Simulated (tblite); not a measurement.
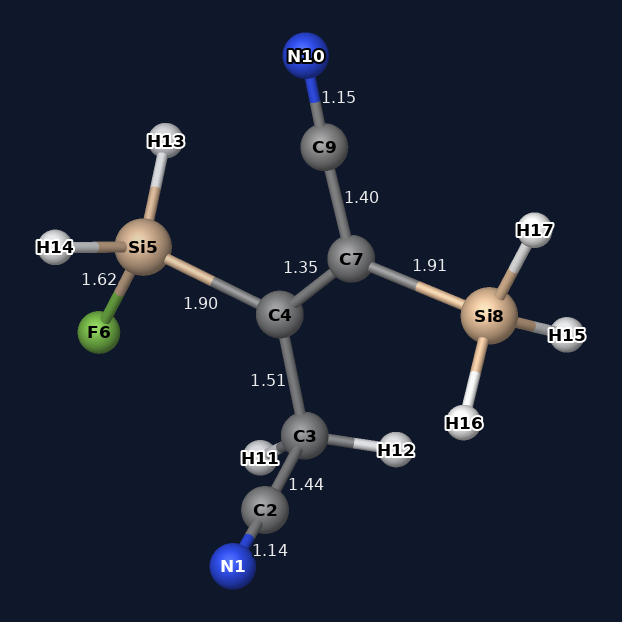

The numbers beside the sticks are distances in Å. Sticks don't show bond order. The geometry was computed by an optimisation with GFN2-xTB. A GFN2-xTB frequency run at this geometry shows a minimum.

Which of the marked bonds are single, double, triple or aromatic?

Answer. N1–C2 triple; C2–C3 single; C3–C4 single; C4–Si5 single; C4–C7 double; Si5–F6 single; C7–Si8 single; C7–C9 single; C9–N10 triple.

Write the SMILES.

Answer. N#CC/C([SiH2]F)=C(\[SiH3])C#N

Run time: the GFN2-xTB harmonic vibrations run behind this (17 atoms in its input) took 1.4 s (wall time) on one thread of Arm Neoverse N1, with a peak memory of 0.18 GiB. The host was shared, so the time is rough.
